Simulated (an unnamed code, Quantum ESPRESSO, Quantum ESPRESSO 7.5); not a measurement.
# Ballistic transmission: Be chain with a S atom bridging one bond

Aim: the zero-bias transmission with pwcond for this junction: Be chain with a S atom bridging one bond.

Program: Quantum ESPRESSO 7.5. Level of theory: plane-wave DFT, PBE, GBRV ultrasoft pseudopotentials (cross-check by the unnamed code with PAW datasets). Results are calculated unless marked as measured.

## Step 1: Set-up

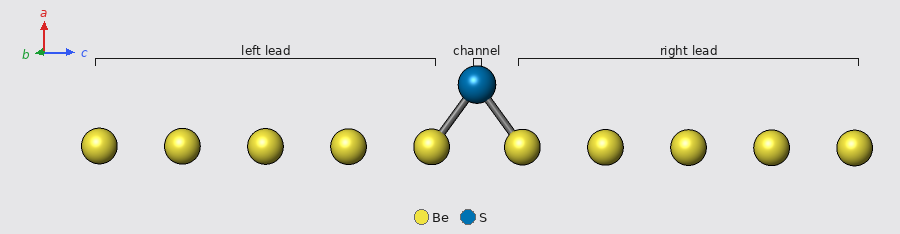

Start, viewed from the side, with the c axis across the page; beryllium yellow, sulfur blue.

The cell holds 11 atoms: 10 Be and 1 S. Its edges and angles: a = 7.500 Å, b = 7.500 Å, c = 21.700 Å, α = 90.0°, β = 90.0°, γ = 90.0°. Regions: left lead, 5 atoms (5 Be); channel, 1 atom (1 S); right lead, 5 atoms (5 Be). Vacuum lies along a and b. The structure is stacked along c, and the current runs across the ab planes.

## Step 2: Ground state

One periodic cell holds a stretch of lead, the junction and more lead; the atoms stay as built.

scf.in reads:

```
&control
  prefix = 'scf'
  outdir = './out'
  pseudo_dir = './pseudo'
  calculation = 'scf'
  tprnfor = .true.
/
&system
  ibrav = 0
  nat = 11
  ntyp = 2
  ecutwfc = 34
  ecutrho = 170
  occupations = 'smearing'
  smearing = 'mv'
  degauss = 0.01
/
&electrons
  conv_thr = 1e-07
  mixing_beta = 0.25
  electron_maxstep = 120
  mixing_mode = 'local-TF'
/
ATOMIC_SPECIES
  Be  9.0122  be_pbe_v1.4.uspp.F.UPF
  S   32.0600  s_pbe_v1.4.uspp.F.UPF
CELL_PARAMETERS angstrom
  7.50000000000000 0.00000000000000 0.00000000000000
  0.00000000000000 7.50000000000000 0.00000000000000
  0.00000000000000 0.00000000000000 21.70000000000000
ATOMIC_POSITIONS crystal
  Be  0.500000000000 0.500000000000 0.000000000000
  Be  0.500000000000 0.500000000000 0.099078341014
  Be  0.500000000000 0.500000000000 0.198156682028
  Be  0.500000000000 0.500000000000 0.297235023041
  Be  0.500000000000 0.500000000000 0.396313364055
  S   0.713167761000 0.500000000000 0.450460829493
  Be  0.500000000000 0.500000000000 0.504608294931
  Be  0.500000000000 0.500000000000 0.603686635945
  Be  0.500000000000 0.500000000000 0.702764976959
  Be  0.500000000000 0.500000000000 0.801843317972
  Be  0.500000000000 0.500000000000 0.900921658986
K_POINTS automatic
  1 1 3 0 0 0
```

Command:

```
$ OMP_NUM_THREADS=1 mpirun -n 2 pw.x -nk 1 -in scf.in > scf.out
```

Output:

```text
Program PWSCF v.7.5 starts
[citation notice left out]

     Parallel version (MPI & OpenMP), running on       2 processor cores
     Number of MPI processes:                 2
     Threads/MPI process:                     1

     MPI processes distributed on     1 nodes
[...]
Current dimensions of program PWSCF are:
     Max number of different atomic species (ntypx) = 10
     Max number of k-points (npk) =  40000
     Max angular momentum in pseudopotentials (lmaxx) =  4
     Message from routine setup:
     using ibrav=0 with symmetry is DISCOURAGED, use correct ibrav instead

     R & G space division:  proc/nbgrp/npool/nimage =       2
     Subspace diagonalization in iterative solution of the eigenvalue problem:
     a serial algorithm will be used

     Parallelization info
     --------------------
     sticks:   dense  smooth     PW     G-vecs:    dense   smooth      PW
     Min        1354    1088    276               154136   110336   14202
     Max        1355    1089    277               154151   110345   14211
     Sum        2709    2177    553               308287   220681   28413

     Using Slab Decomposition

     bravais-lattice index     =            0
     lattice parameter (alat)  =      14.1729  a.u.
     unit-cell volume          =    8237.1858 (a.u.)^3
     number of atoms/cell      =           11
     number of atomic types    =            2
     number of electrons       =        46.00
     number of Kohn-Sham states=           28
     kinetic-energy cutoff     =      34.0000  Ry
     charge density cutoff     =     170.0000  Ry
     scf convergence threshold =      1.0E-07
     mixing beta               =       0.2500
     number of iterations used =            8  local-TF  mixing
     Exchange-correlation=  SLA  PW   PBX  PBC
                           (   1   4   3   4   0   0   0)

     celldm(1)=  14.172946  celldm(2)=   0.000000  celldm(3)=   0.000000
     celldm(4)=   0.000000  celldm(5)=   0.000000  celldm(6)=   0.000000

     crystal axes: (cart. coord. in units of alat)
               a(1) = (   1.000000   0.000000   0.000000 )
               a(2) = (   0.000000   1.000000   0.000000 )
               a(3) = (   0.000000   0.000000   2.893333 )

     reciprocal axes: (cart. coord. in units 2 pi/alat)
               b(1) = (  1.000000  0.000000  0.000000 )
               b(2) = (  0.000000  1.000000  0.000000 )
               b(3) = (  0.000000  0.000000  0.345622 )

     PseudoPot. # 1 for Be read from file:
     ./pseudo/be_pbe_v1.4.uspp.F.UPF
     Pseudo is Ultrasoft, Zval =  4.0
     Generated by new atomic code, or converted to UPF format
     Using radial grid of  769 points,  6 beta functions with:
                l(1) =   0
                l(2) =   0
                l(3) =   0
                l(4) =   1
                l(5) =   1
                l(6) =   2
     Q(r) pseudized with 10 coefficients,  rinner =    1.000   1.000   1.000
                                                       1.000   1.000

     PseudoPot. # 2 for S  read from file:
     ./pseudo/s_pbe_v1.4.uspp.F.UPF
     Pseudo is Ultrasoft + core correction, Zval =  6.0
     Generated by new atomic code, or converted to UPF format
     Using radial grid of  907 points,  6 beta functions with:
                l(1) =   0
                l(2) =   0
                l(3) =   1
                l(4) =   1
                l(5) =   2
                l(6) =   2
     Q(r) pseudized with  8 coefficients,  rinner =    1.300   1.300   1.300
                                                       1.300   1.300

     atomic species   valence    mass     pseudopotential
     Be                4.00     9.01220     Be( 1.00)
     S                 6.00    32.06000     S ( 1.00)

      2 Sym. Ops. (no inversion) found

   Cartesian axes

     site n.     atom                  positions (alat units)
         1        Be     tau(   1) = (   0.5000000   0.5000000   0.0000000  )
         2        Be     tau(   2) = (   0.5000000   0.5000000   0.2866667  )
         3        Be     tau(   3) = (   0.5000000   0.5000000   0.5733333  )
         4        Be     tau(   4) = (   0.5000000   0.5000000   0.8600000  )
         5        Be     tau(   5) = (   0.5000000   0.5000000   1.1466667  )
         6        S      tau(   6) = (   0.7131678   0.5000000   1.3033333  )
         7        Be     tau(   7) = (   0.5000000   0.5000000   1.4600000  )
         8        Be     tau(   8) = (   0.5000000   0.5000000   1.7466667  )
         9        Be     tau(   9) = (   0.5000000   0.5000000   2.0333333  )
        10        Be     tau(  10) = (   0.5000000   0.5000000   2.3200000  )
        11        Be     tau(  11) = (   0.5000000   0.5000000   2.6066667  )

     number of k points=     2  Marzari-Vanderbilt smearing, width (Ry)=  0.0100
                       cart. coord. in units 2pi/alat
        k(    1) = (   0.0000000   0.0000000   0.0000000), wk =   0.6666667
        k(    2) = (   0.0000000   0.0000000   0.1152074), wk =   1.3333333

     Dense  grid:   308287 G-vectors     FFT dimensions: (  60,  60, 180)

     Smooth grid:   220681 G-vectors     FFT dimensions: (  54,  54, 160)

     Estimated max dynamical RAM per process >     648.30 MB

     Estimated total dynamical RAM >       1.27 GB

     Initial potential from superposition of free atoms

     starting charge      45.9984, renormalised to      46.0000

     negative rho (up, down):  8.244E-03 0.000E+00
     Starting wfcs are   54 randomized atomic wfcs

     total cpu time spent up to now is        2.1 secs

     per-process dynamical memory:   142.4 Mb

     Self-consistent Calculation

     iteration #  1     ecut=    34.00 Ry     beta= 0.25
     Davidson diagonalization with overlap
     ethr =  1.00E-02,  avg # of iterations =  2.0

     negative rho (up, down):  2.508E-03 0.000E+00

     total cpu time spent up to now is        5.7 secs

     total energy              =    -305.15941363 Ry
     estimated scf accuracy    <       0.76024770 Ry

     iteration #  2     ecut=    34.00 Ry     beta= 0.25
[...]
negative rho (up, down):  2.036E-05 0.000E+00

[...]
total energy              =    -304.95128477 Ry
     estimated scf accuracy    <       0.57221994 Ry

     iteration #  3     ecut=    34.00 Ry     beta= 0.25
[...]
negative rho (up, down):  2.173E-05 0.000E+00

[...]
total energy              =    -305.02119647 Ry
     estimated scf accuracy    <       0.85035446 Ry

     iteration #  4     ecut=    34.00 Ry     beta= 0.25
[...]
iteration # 10     ecut=    34.00 Ry     beta= 0.25
[...]
Minimization algorithm failed to find Fermi energy: reverting to bisection
     Possible cause: smearing is larger than the electronic band-gap.

     negative rho (up, down):  1.433E-02 0.000E+00

[...]
total energy              =    -304.99381085 Ry
     estimated scf accuracy    <       0.00206389 Ry

     iteration # 11     ecut=    34.00 Ry     beta= 0.25
[...]
Minimization algorithm failed to find Fermi energy: reverting to bisection
     Possible cause: smearing is larger than the electronic band-gap.

     negative rho (up, down):  1.298E-02 0.000E+00

[...]
total energy              =    -304.99430905 Ry
     estimated scf accuracy    <       0.00063606 Ry

     iteration # 12     ecut=    34.00 Ry     beta= 0.25
[...]
Minimization algorithm failed to find Fermi energy: reverting to bisection
     Possible cause: smearing is larger than the electronic band-gap.

     negative rho (up, down):  1.185E-02 0.000E+00

[...]
total energy              =    -304.99429729 Ry
     estimated scf accuracy    <       0.00053640 Ry

     iteration # 13     ecut=    34.00 Ry     beta= 0.25
[...]
Minimization algorithm failed to find Fermi energy: reverting to bisection
     Possible cause: smearing is larger than the electronic band-gap.

     negative rho (up, down):  1.301E-02 0.000E+00

[...]
total energy              =    -304.99427437 Ry
     estimated scf accuracy    <       0.00026106 Ry

     iteration # 14     ecut=    34.00 Ry     beta= 0.25
[...]
Minimization algorithm failed to find Fermi energy: reverting to bisection
     Possible cause: smearing is larger than the electronic band-gap.

     negative rho (up, down):  1.230E-02 0.000E+00

[...]
total energy              =    -304.99431231 Ry
     estimated scf accuracy    <       0.00021460 Ry

     iteration # 15     ecut=    34.00 Ry     beta= 0.25
[...]
Minimization algorithm failed to find Fermi energy: reverting to bisection
     Possible cause: smearing is larger than the electronic band-gap.

     negative rho (up, down):  1.286E-02 0.000E+00

[...]
total energy              =    -304.99421840 Ry
     estimated scf accuracy    <       0.00012935 Ry

     iteration # 16     ecut=    34.00 Ry     beta= 0.25
[...]
Minimization algorithm failed to find Fermi energy: reverting to bisection
     Possible cause: smearing is larger than the electronic band-gap.

     negative rho (up, down):  1.174E-02 0.000E+00

[...]
total energy              =    -304.99427704 Ry
     estimated scf accuracy    <       0.00005909 Ry

     iteration # 17     ecut=    34.00 Ry     beta= 0.25
[...]
Minimization algorithm failed to find Fermi energy: reverting to bisection
     Possible cause: smearing is larger than the electronic band-gap.

     negative rho (up, down):  1.089E-02 0.000E+00

[...]
total energy              =    -304.99429099 Ry
     estimated scf accuracy    <       0.00003984 Ry

     iteration # 18     ecut=    34.00 Ry     beta= 0.25
[...]
Minimization algorithm failed to find Fermi energy: reverting to bisection
     Possible cause: smearing is larger than the electronic band-gap.

     negative rho (up, down):  1.117E-02 0.000E+00

[...]
total energy              =    -304.99427579 Ry
     estimated scf accuracy    <       0.00001340 Ry

     iteration # 19     ecut=    34.00 Ry     beta= 0.25
[...]
Minimization algorithm failed to find Fermi energy: reverting to bisection
     Possible cause: smearing is larger than the electronic band-gap.

     negative rho (up, down):  1.116E-02 0.000E+00

[...]
total energy              =    -304.99429871 Ry
     estimated scf accuracy    <       0.00000248 Ry

     iteration # 20     ecut=    34.00 Ry     beta= 0.25
[...]
Minimization algorithm failed to find Fermi energy: reverting to bisection
     Possible cause: smearing is larger than the electronic band-gap.

     negative rho (up, down):  1.089E-02 0.000E+00

[...]
total energy              =    -304.99430784 Ry
     estimated scf accuracy    <       0.00000173 Ry

     iteration # 21     ecut=    34.00 Ry     beta= 0.25
[...]
Minimization algorithm failed to find Fermi energy: reverting to bisection
     Possible cause: smearing is larger than the electronic band-gap.

     negative rho (up, down):  1.061E-02 0.000E+00

[...]
total energy              =    -304.99430839 Ry
     estimated scf accuracy    <       0.00000061 Ry

     iteration # 22     ecut=    34.00 Ry     beta= 0.25
[...]
Minimization algorithm failed to find Fermi energy: reverting to bisection
     Possible cause: smearing is larger than the electronic band-gap.

     negative rho (up, down):  1.054E-02 0.000E+00

[...]
End of self-consistent calculation

          k = 0.0000 0.0000 0.0000 ( 27629 PWs)   bands (ev):

  -103.1760-103.1753-103.1537-103.1525-103.1375-103.1353-103.1252-103.1194
  -102.9965-102.9953 -15.1654  -6.8356  -6.4674  -6.4669  -6.0936  -5.8709
    -5.2141  -4.9269  -4.8429  -4.0666  -3.8190  -3.0385  -2.9250  -2.3112
    -2.2181  -2.1466  -1.9086  -1.8554

          k = 0.0000 0.0000 0.1152 ( 27584 PWs)   bands (ev):

  -103.1760-103.1752-103.1535-103.1524-103.1373-103.1351-103.1253-103.1188
  -102.9965-102.9950 -15.1654  -6.8355  -6.5167  -6.3818  -6.1885  -5.7488
    -5.3787  -4.8429  -4.7332  -4.2940  -3.5891  -3.2349  -2.8141  -2.2986
    -2.2208  -2.1937  -1.8955  -1.8023

     the Fermi energy is    -2.7025 ev

!    total energy              =    -304.99430940 Ry
     estimated scf accuracy    <       0.00000007 Ry
     smearing contrib. (-TS)   =       0.00184585 Ry
     internal energy E=F+TS    =    -304.99615525 Ry

     The total energy is F=E-TS. E is the sum of the following terms:
     one-electron contribution =    -379.84149625 Ry
     hartree contribution      =     142.95416093 Ry
     xc contribution           =     -57.10489274 Ry
     ewald contribution        =     -11.00392720 Ry

     convergence has been achieved in  22 iterations

     negative rho (up, down):  1.054E-02 0.000E+00

     Forces acting on atoms (cartesian axes, Ry/au):

     atom    1 type  1   force =     0.00037748    0.00000000    0.00009119
     atom    2 type  1   force =    -0.00152892    0.00000000    0.00045425
     atom    3 type  1   force =     0.00555234    0.00000000    0.00141522
     atom    4 type  1   force =    -0.02245038    0.00000000    0.00978637
     atom    5 type  1   force =     0.05526612    0.00000000   -0.02078206
     atom    6 type  2   force =    -0.07445690    0.00000000    0.00006376
     atom    7 type  1   force =     0.05530856    0.00000000    0.02062375
     atom    8 type  1   force =    -0.02245439    0.00000000   -0.00975640
     atom    9 type  1   force =     0.00553867    0.00000000   -0.00128301
     atom   10 type  1   force =    -0.00152707    0.00000000   -0.00046348
     atom   11 type  1   force =     0.00037449    0.00000000   -0.00014958

     Total force =     0.117406     Total SCF correction =     0.000414

[...]
=------------------------------------------------------------------------------=
   JOB DONE.
=------------------------------------------------------------------------------=
```

It took 77 s on 2 MPI ranks of Arm Neoverse V2, shared host; peak memory 1.3 GiB.

Read from the output:

- free energy: -4149.6590 eV
- Fermi energy: -2.703 eV

The program's own clock; routines nest. Time by routine:

```
     routine  wall time (s)  calls
       PWSCF          76.63      1
   electrons           73.3      1
     c_bands          24.19     22
     cegterg           22.9     44
    sum_band          19.31     22
       h_psi          18.63    143
        fftw          16.25   6944
        newd          14.33     23
    vloc_psi          14.28    143
     mix_rho          13.81     22
        ffts           8.49   2628
      calbec           3.22    195
    v_of_rho           2.23     23
h_psi:calbec           2.16    143
```

The run needed 22 iterations to bring the estimated error under 1e-07 Ry; the largest force on any atom, held or free, is 1.91 eV/Å.

[end of part 1 of 4]

[Logs are printed without paths, hosts, clocks, repeated set-up lines and the standing remarks that a program may print on its own settings, such as how far it seeks lower states.]

[Hosts, paths, dates, database ids (printed as entryN), source tags and the programs' standing remarks are cut or masked in the printed files.]

[Maps of the electrostatic potential energy from the unnamed code leave out the sawtooth potential of an applied field or a dipole correction, so their vacuum need not be flat; planar profiles and work functions include it.]
